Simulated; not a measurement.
Geometry relaxation of Ta$_{2}$Ti$_{3}$N$_{5}$ (part 1 of 2)

System: Ta$_{2}$Ti$_{3}$N$_{5}$ (10 atoms in the cell).
Method: DFT PBE, scalar-relativistic, plane waves, PAW, spin-polarised.

The structure was made by a generator, so it may or may not be a known phase. Figures and captions count atoms from 1; the log counts them from 0 in places.

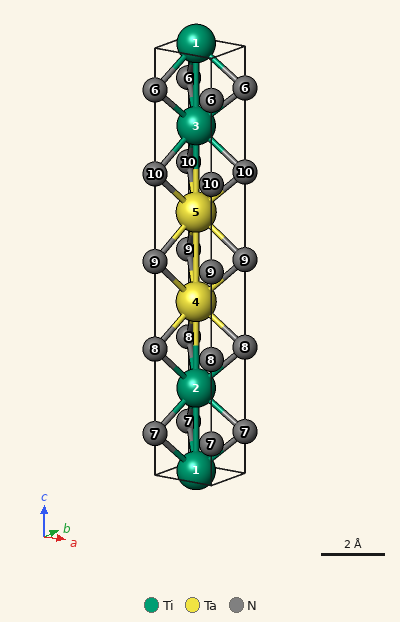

Fig. 1: The starting structure (ball-and-stick view of the cell of the calculation, seen slightly off an axis; atoms are numbered from 1 in the order of the input). An atom can appear more than once, as a periodic image.

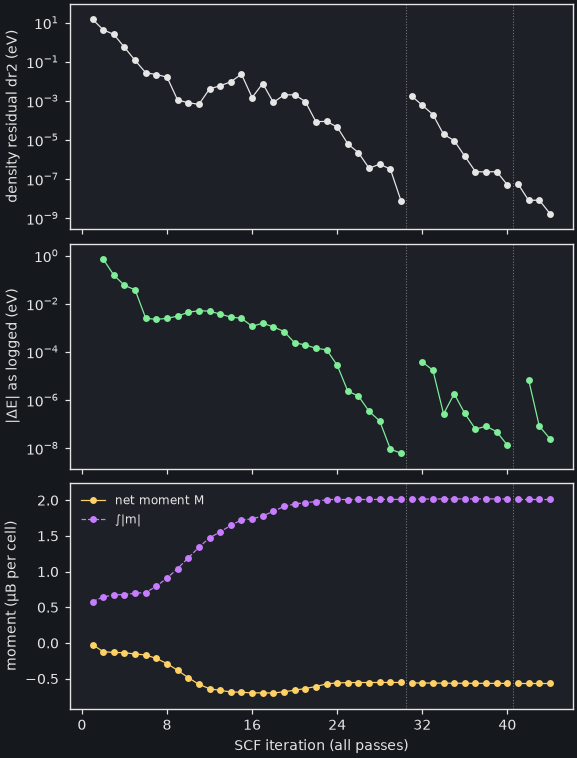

Fig. 2: Convergence of the self-consistent field: density residual dr2, size of the energy change and magnetic moment against the SCF iteration. The dotted lines part the SCF passes of the relaxation: geometry steps, rejected trials and re-solves on a re-selected basis. The passes take 30, 10 and 4 iterations. The net moment goes from 0.0 to −0.6 μB per cell.

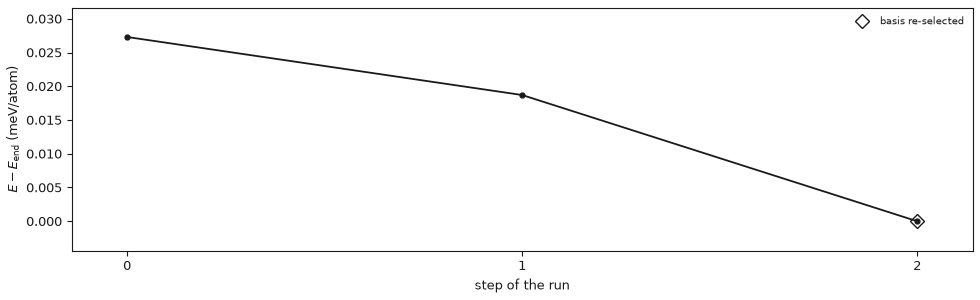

Fig. 3: Progress of the relaxation, step by step (the first geometry is step 0 here and step 1 in the log). The energy falls by next to nothing (0.0 meV per atom) in 1 geometry step. The largest force component goes from 0.073 to 0.016 eV/Å. Pressure: 0.18 GPa at the start and 0.00 GPa at the end. The atoms keep their places relative to the cell (all moves are under 0.005 Å). Cell: a = b 2.927 → 2.928 Å (0.0 %), c 13.902 → 13.907 Å (0.0 %). Volume +0.1 %. Among the contacts that change: Ti1–Ti2 2.688 → 2.693 Å. The space group stays P3m1 (No. 156). A last SCF at the same geometry on a re-selected plane-wave basis shifts the energy by next to nothing (0.0 meV per atom). (Atoms are counted from 1 in the order of the input.)

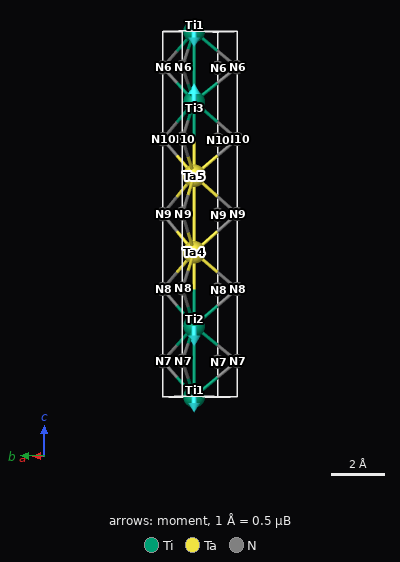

Fig. 4: Magnetic moments of the sites as teal arrows (ball-and-stick view of the cell of the calculation, seen at an oblique angle; atoms are numbered from 1 in the order of the input); small moments hardly show. The run is collinear, so the axis drawn is arbitrary. Site moments: Ti2 (−0.40 μB); Ti3 (0.36 μB); Ti1 (−0.30 μB). They are counted near the atoms and needn't add up to the moment of the cell.

The input and output of the run follow.

**Input file**
```yaml
crystal:
  lattice:
    - [2.927370958, 0.0, 0.0]
    - [-1.463685479, 2.5351776159, 0.0]
    - [0.0, 0.0, 13.9021310434]
  atoms:
    - { symbol: Ti, position: [0.3333333333, 0.6666666667, 0.9997561105], spin: -0.36 }
    - { symbol: Ti, position: [0.3333333333, 0.6666666667, 0.1930855108], spin: -0.36 }
    - { symbol: Ti, position: [0.3333333333, 0.6666666667, 0.807298107], spin: 0.4 }
    - { symbol: Ta, position: [0.3333333333, 0.6666666667, 0.3953385495] }
    - { symbol: Ta, position: [0.3333333333, 0.6666666667, 0.6047687389] }
    - { symbol: "N", position: [0.0, 0.0, 0.9019487274] }
    - { symbol: "N", position: [0.0, 0.0, 0.0974272899] }
    - { symbol: "N", position: [0.0, 0.0, 0.295065408] }
    - { symbol: "N", position: [0.0, 0.0, 0.500125402] }
    - { symbol: "N", position: [0.0, 0.0, 0.705186156] }
basis:
  ecutwfc: 420
kpoints:
  mp_grid: { grid: [6, 6, 2] }
hamiltonian:
  xc: pbe
scf:
  occupations: { method: gaussian, width: 0.1 }
  lower_state_search: "off"
output:
  forces: true
  stress: true
  eigenvalues: true
  populations: true
magnetization:
  spin_polarized: true
relax:
  adjacent_minimum: "off"
  f_tol: 0.04
  max_steps: 70
  cell: { stress_tol: 0.4 }
```

Launched with:
```bash
dft run input.yaml --threads 1 --pin off --max-ram 2560MiB --backend cpu --events-out ev --progress --plain --runs-dir out
```

**Output**
```
Engine: dft, x86_64-unknown-linux-gnu
Pseudopotentials: kind: paw
Pseudopotential: Ti, paw, valence charge 12, recommended cutoff 420 eV (normal), Ti.paw
Pseudopotential: Ta, paw, valence charge 13, recommended cutoff 420 eV (normal), Ta.paw
Pseudopotential: N, paw, valence charge 5, recommended cutoff 420 eV (normal), N.paw
Functional definition: PBE
  parameter kappa = 0.804
  parameter beta = 0.06672455060314922
  exchange = pbe_x(kappa = kappa, mu = beta*pi^2/3)
  correlation = pbe_c(beta = beta)
Crystal: 10 atoms, lattice volume = 103.173 Å³
Basis set: ecut = 420 eV, 2015 PW (Γ), exchange–correlation on 40×40×192 points (8 copies of the dense FFT grid, shifted against one another)
Bands: 55, of which v1, the nominal top of the filled ones, is band 44 counted from 1 (43 counted from 0)
Symmetry: 6 space group operations
Space group: P3m1 (ITA 156), of the structure as read, at distance tolerance 4.7e-5 Å
Magnetic group: BNS 156.49 (UNI 1279), of the structure as read, at distance tolerance 4.7e-5 Å
k-points: 14 of 72 (time reversal used)
Non-local potential: Ti, projectors of the file, l = 0: 3, l = 1: 2, l = 2: 3, l = 3: 1
Non-local potential: Ta, projectors of the file, l = 0: 3, l = 1: 2, l = 2: 2, l = 3: 1
Non-local potential: N, projectors of the file, l = 0: 2, l = 1: 2, l = 2: 1
PAW form: soft (Blöchl's): semilocal exchange-correlation on the pseudo side does not see the compensation charge
PAW one-centre angular grid: Ti, 590 points (default); XC on 64 Gauss nodes
PAW one-centre angular grid: Ta, 590 points (default); XC on 64 Gauss nodes
PAW one-centre angular grid: N, 110 points (default); XC on 64 Gauss nodes
Initial density: superposition of atomic densities (chi_scale 0.1, normalization cell, long waves 34 % of neutral atoms (reshape's long-wave potential 1.34 eV rms, cloud 2.41 Å wide))
Starting moments: Σ|m| = 1.12 μB on 3 of 10 sites
Initial wavefunctions: pseudopotential atomic-orbital guess
Functional: x = pbe(κ = 0.804, μ = 0.2195149727645171), c = pbe(β = 0.06672455060314922)
SCF iter   1: F=—  HF=-29297.391283 eV  |F-HF|=—  |Δ(HF+E_count)|=         —  Δρ=3.95e-2 (↑3.24e-2 ↓3.95e-2)  dr2=1.50e1  dr2_m=1.34e-1  M=-0.021 μB ∫|m|=0.582 μB  β_m=0.30  ethr=3.10e-3  ⟨swp⟩=4.8  Hψ=5853  notcnv=0
preconditioner: auto → Kerker (q_TF=auto, 2.652 Å⁻¹)  [metal: Δε(μ)=0.091 eV  Ē_g=9.229 eV  σ=0.100 eV  W_gap=0.41  n_scr=40 (ndim 8)  ℏωp=25.1 eV  f_vac=0.000  D(μ)=4.16/eV (n_scr^D=40)]
spin=Collinear: Kerker preconditioning applied to the charge; magnetization (m = ρ↑ − ρ↓) channel mixes plain (no charge-response kernel on spin).
SCF iter   2: F=—  HF=-29296.668117 eV  |F-HF|=—  |Δ(HF+E_count)|=   7.23e-1  Δρ=2.12e-2 (↑2.12e-2 ↓2.10e-2)  dr2=4.36e0  dr2_m=5.59e-2  M=-0.122 μB ∫|m|=0.645 μB  β_m=0.30  ethr=3.10e-3  ⟨swp⟩=2.4  Hψ=2255  notcnv=0  defer=117
SCF iter   3: F=—  HF=-29296.512878 eV  |F-HF|=—  |Δ(HF+E_count)|=   1.55e-1  Δρ=1.35e-2 (↑1.34e-2 ↓1.35e-2)  dr2=2.55e0  dr2_m=2.62e-2  M=-0.131 μB ∫|m|=0.674 μB  β_m=0.30  ethr=3.10e-3  ⟨swp⟩=2.2  Hψ=1650  notcnv=0  defer=117
SCF iter   4: F=—  HF=-29296.454288 eV  |F-HF|=—  |Δ(HF+E_count)|=   5.86e-2  Δρ=8.79e-3 (↑8.79e-3 ↓7.61e-3)  dr2=5.51e-1  dr2_m=1.38e-2  M=-0.136 μB ∫|m|=0.680 μB  β_m=0.30  ethr=2.93e-3  ⟨swp⟩=1.5  Hψ=1760  notcnv=0  defer=111
SCF iter   5: F=—  HF=-29296.416183 eV  |F-HF|=—  |Δ(HF+E_count)|=   3.81e-2  Δρ=4.38e-3 (↑3.73e-3 ↓4.38e-3)  dr2=1.19e-1  dr2_m=7.50e-3  M=-0.153 μB ∫|m|=0.698 μB  β_m=0.30  ethr=6.33e-4  ⟨swp⟩=2.1  Hψ=1957  notcnv=0  defer=115
SCF iter   6: F=—  HF=-29296.413674 eV  |F-HF|=—  |Δ(HF+E_count)|=   2.51e-3  Δρ=3.31e-3 (↑3.31e-3 ↓3.00e-3)  dr2=2.78e-2  dr2_m=3.95e-3  M=-0.167 μB ∫|m|=0.708 μB  β_m=1.00  ethr=1.37e-4  ⟨swp⟩=1.8  Hψ=1562  notcnv=0  defer=115
SCF iter   7: F=—  HF=-29296.415939 eV  |F-HF|=—  |Δ(HF+E_count)|=   2.26e-3  Δρ=1.28e-3 (↑1.25e-3 ↓1.28e-3)  dr2=2.25e-2  dr2_m=8.80e-4  M=-0.216 μB ∫|m|=0.796 μB  β_m=1.00  ethr=3.20e-5  ⟨swp⟩=2.1  Hψ=1909  notcnv=0  defer=115
SCF iter   8: F=—  HF=-29296.418430 eV  |F-HF|=—  |Δ(HF+E_count)|=   2.49e-3  Δρ=1.73e-3 (↑1.73e-3 ↓1.29e-3)  dr2=1.66e-2  dr2_m=1.61e-3  M=-0.288 μB ∫|m|=0.910 μB  β_m=1.00  ethr=2.59e-5  ⟨swp⟩=1.8  Hψ=1512  notcnv=0  defer=116
SCF iter   9: F=—  HF=-29296.421534 eV  |F-HF|=—  |Δ(HF+E_count)|=   3.10e-3  Δρ=1.74e-3 (↑1.57e-3 ↓1.74e-3)  dr2=1.11e-3  dr2_m=2.45e-3  M=-0.382 μB ∫|m|=1.044 μB  β_m=1.00  ethr=1.91e-5  ⟨swp⟩=1.8  Hψ=1604  notcnv=0  defer=117
SCF iter  10: F=—  HF=-29296.425970 eV  |F-HF|=—  |Δ(HF+E_count)|=   4.44e-3  Δρ=1.85e-3 (↑1.85e-3 ↓1.81e-3)  dr2=8.15e-4  dr2_m=3.06e-3  M=-0.486 μB ∫|m|=1.194 μB  β_m=1.00  ethr=1.28e-6  ⟨swp⟩=2.3  Hψ=2407  notcnv=0  defer=117
SCF iter  11: F=—  HF=-29296.431165 eV  |F-HF|=—  |Δ(HF+E_count)|=   5.20e-3  Δρ=1.88e-3 (↑1.59e-3 ↓1.88e-3)  dr2=6.72e-4  dr2_m=2.79e-3  M=-0.578 μB ∫|m|=1.342 μB  β_m=1.00  ethr=9.37e-7  ⟨swp⟩=2.5  Hψ=2559  notcnv=0  defer=116
SCF iter  12: F=—  HF=-29296.436116 eV  |F-HF|=—  |Δ(HF+E_count)|=   4.95e-3  Δρ=1.77e-3 (↑1.26e-3 ↓1.77e-3)  dr2=4.15e-3  dr2_m=2.00e-3  M=-0.640 μB ∫|m|=1.474 μB  β_m=1.00  ethr=7.72e-7  ⟨swp⟩=2.6  Hψ=2513  notcnv=0  defer=116
SCF iter  13: F=—  HF=-29296.439874 eV  |F-HF|=—  |Δ(HF+E_count)|=   3.76e-3  Δρ=1.30e-3 (↑1.30e-3 ↓9.25e-4)  dr2=5.99e-3  dr2_m=7.23e-4  M=-0.663 μB ∫|m|=1.557 μB  β_m=1.00  ethr=7.72e-7  ⟨swp⟩=2.5  Hψ=2633  notcnv=0  defer=116
SCF iter  14: F=—  HF=-29296.442689 eV  |F-HF|=—  |Δ(HF+E_count)|=   2.81e-3  Δρ=1.53e-3 (↑6.74e-4 ↓1.53e-3)  dr2=9.58e-3  dr2_m=9.79e-4  M=-0.685 μB ∫|m|=1.649 μB  β_m=1.00  ethr=7.72e-7  ⟨swp⟩=2.1  Hψ=2576  notcnv=0  defer=116
SCF iter  15: F=—  HF=-29296.445189 eV  |F-HF|=—  |Δ(HF+E_count)|=   2.50e-3  Δρ=1.71e-3 (↑4.88e-4 ↓1.71e-3)  dr2=2.34e-2  dr2_m=7.02e-4  M=-0.689 μB ∫|m|=1.725 μB  β_m=0.30  ethr=7.72e-7  ⟨swp⟩=2.0  Hψ=2110  notcnv=0  defer=116
Mixer restart at iter 15: flushing history
spin-set hold released at iteration 15 (site moments' squared step at or under half its running peak, from the soft ceiling on): the magnetisation degrees of freedom join the quasi-Newton model from the next iteration; the mixer history was flushed
SCF iter  16: F=—  HF=-29296.446356 eV  |F-HF|=—  |Δ(HF+E_count)|=   1.17e-3  Δρ=9.68e-4 (↑9.68e-4 ↓7.71e-4)  dr2=1.50e-3  dr2_m=5.25e-4  M=-0.699 μB ∫|m|=1.739 μB  β_m=0.47  ethr=7.72e-7  ⟨swp⟩=2.0  Hψ=2559  notcnv=0  defer=114
SCF iter  17: F=—  HF=-29296.447925 eV  |F-HF|=—  |Δ(HF+E_count)|=   1.57e-3  Δρ=1.28e-3 (↑4.82e-4 ↓1.28e-3)  dr2=7.81e-3  dr2_m=6.38e-4  M=-0.697 μB ∫|m|=1.781 μB  β_m=0.51  ethr=7.72e-7  ⟨swp⟩=2.0  Hψ=2470  notcnv=0  defer=114
SCF iter  18: F=—  HF=-29296.449022 eV  |F-HF|=—  |Δ(HF+E_count)|=   1.10e-3  Δρ=6.11e-4 (↑5.75e-4 ↓6.11e-4)  dr2=8.39e-4  dr2_m=3.09e-4  M=-0.700 μB ∫|m|=1.845 μB  β_m=0.85  ethr=7.72e-7  ⟨swp⟩=2.0  Hψ=2408  notcnv=0  defer=114
SCF iter  19: F=—  HF=-29296.449730 eV  |F-HF|=—  |Δ(HF+E_count)|=   7.08e-4  Δρ=6.09e-4 (↑3.52e-4 ↓6.09e-4)  dr2=2.04e-3  dr2_m=1.27e-4  M=-0.682 μB ∫|m|=1.913 μB  β_m=0.87  ethr=7.72e-7  ⟨swp⟩=2.1  Hψ=2304  notcnv=0  defer=114
SCF iter  20: F=—  HF=-29296.449970 eV  |F-HF|=—  |Δ(HF+E_count)|=   2.40e-4  Δρ=5.44e-4 (↑2.34e-4 ↓5.44e-4)  dr2=2.08e-3  dr2_m=9.56e-5  M=-0.661 μB ∫|m|=1.948 μB  β_m=0.93  ethr=7.72e-7  ⟨swp⟩=2.0  Hψ=2069  notcnv=0  defer=114
SCF iter  21: F=—  HF=-29296.450166 eV  |F-HF|=—  |Δ(HF+E_count)|=   1.96e-4  Δρ=4.42e-4 (↑2.51e-4 ↓4.42e-4)  dr2=9.36e-4  dr2_m=6.88e-5  M=-0.637 μB ∫|m|=1.967 μB  β_m=0.42  ethr=7.72e-7  ⟨swp⟩=2.0  Hψ=1990  notcnv=0  defer=114
SCF iter  22: F=—  HF=-29296.450309 eV  |F-HF|=—  |Δ(HF+E_count)|=   1.43e-4  Δρ=2.35e-4 (↑2.35e-4 ↓1.60e-4)  dr2=8.69e-5  dr2_m=3.32e-5  M=-0.609 μB ∫|m|=1.982 μB  β_m=0.41  ethr=7.72e-7  ⟨swp⟩=2.1  Hψ=2060  notcnv=0  defer=113
SCF iter  23: F=—  HF=-29296.450432 eV  |F-HF|=—  |Δ(HF+E_count)|=   1.23e-4  Δρ=1.55e-4 (↑1.55e-4 ↓8.68e-5)  dr2=9.05e-5  dr2_m=1.17e-5  M=-0.572 μB ∫|m|=2.009 μB  β_m=0.72  ethr=9.99e-8  ⟨swp⟩=2.9  Hψ=2752  notcnv=0  defer=115
SCF iter  24: F=—  HF=-29296.450460 eV  |F-HF|=—  |Δ(HF+E_count)|=   2.83e-5  Δρ=8.79e-5 (↑8.79e-5 ↓3.79e-5)  dr2=4.63e-5  dr2_m=2.25e-6  M=-0.558 μB ∫|m|=2.012 μB  β_m=0.71  ethr=9.99e-8  ⟨swp⟩=2.0  Hψ=2099  notcnv=0  defer=115
SCF iter  25: F=—  HF=-29296.450462 eV  |F-HF|=—  |Δ(HF+E_count)|=   2.34e-6  Δρ=3.50e-5 (↑3.50e-5 ↓2.66e-5)  dr2=6.39e-6  dr2_m=5.80e-7  M=-0.555 μB ∫|m|=2.010 μB  β_m=0.79  ethr=5.32e-8  ⟨swp⟩=2.0  Hψ=1800  notcnv=0  defer=115
SCF iter  26: F=—  HF=-29296.450464 eV  |F-HF|=—  |Δ(HF+E_count)|=   1.48e-6  Δρ=2.07e-5 (↑2.07e-5 ↓8.03e-6)  dr2=2.25e-6  dr2_m=1.58e-7  M=-0.553 μB ∫|m|=2.011 μB  β_m=0.90  ethr=7.34e-9  ⟨swp⟩=2.0  Hψ=1966  notcnv=0  defer=115
SCF iter  27: F=—  HF=-29296.450464 eV  |F-HF|=—  |Δ(HF+E_count)|=   3.41e-7  Δρ=9.51e-6 (↑9.51e-6 ↓6.89e-6)  dr2=3.62e-7  dr2_m=3.69e-8  M=-0.553 μB ∫|m|=2.011 μB  β_m=0.92  ethr=2.58e-9  ⟨swp⟩=2.0  Hψ=1882  notcnv=0  defer=115
SCF iter  28: F=—  HF=-29296.450464 eV  |F-HF|=—  |Δ(HF+E_count)|=   1.35e-7  Δρ=6.32e-6 (↑5.03e-6 ↓6.32e-6)  dr2=5.86e-7  dr2_m=3.98e-9  M=-0.552 μB ∫|m|=2.012 μB  β_m=0.77  ethr=4.16e-10  ⟨swp⟩=2.2  Hψ=2471  notcnv=0  defer=115
SCF iter  29: F=—  HF=-29296.450464 eV  |F-HF|=—  |Δ(HF+E_count)|=   9.23e-9  Δρ=6.23e-6 (↑3.41e-6 ↓6.23e-6)  dr2=3.24e-7  dr2_m=3.87e-9  M=-0.552 μB ∫|m|=2.012 μB  β_m=0.60  ethr=4.16e-10  ⟨swp⟩=2.0  Hψ=2035  notcnv=0  defer=115
SCF iter  30: F=-29296.450464 eV  HF=-29296.450464 eV  |F-HF|=6.55e-9  |Δ(HF+E_count)|=   6.18e-9  Δρ=1.22e-6 (↑1.22e-6 ↓7.55e-7)  dr2=7.80e-9  dr2_m=6.31e-10  M=-0.552 μB ∫|m|=2.012 μB  ethr=1.15e-10  ⟨swp⟩=10.3  Hψ=6133  notcnv=0
SCF 1 converged in 30 iterations: F = -29296.450464 eV  dr2 = 7.80e-9
  greatest PAW one-centre occupation: 0.999 electrons in one spin orbital (limit 2), on the Ta atom at site 3 (counted from 0), in its partial waves of l = 0
relax step   1: F+E_penalty+E_count = -29296.45046443 eV  Δ(F+E_penalty+E_count) = +0.000e0 eV  max|allowed force component| = 7.291e-2 eV/Å  Δτ_max = 0.0000 Å  P = +0.175 GPa  Ω = 103.173 Å³  (30 SCF iters, dr2 threshold 1.00e-7 eV, accepted)
Crystal: 10 atoms, lattice volume = 103.228 Å³
Initial density: handed on by an earlier stage of this run
Starting moments: Σ|m| = 1.12 μB on 3 of 10 sites; this step starts from the density that it was given
Initial wavefunctions: those handed on with the density
iter 1 solved again at ethr=2.10e-6 eV; its pass at ethr=3.10e-3 eV (dr2=1.83e-3 eV) is discarded
```

Timing: the PBE cell relaxation behind this (10 atoms in its input) took 2.4 min of wall time on one thread of Intel Xeon at 2.5 GHz (Skylake/Cascade Lake), with a peak memory of 0.47 GiB. The host was shared, and the program was a development build.
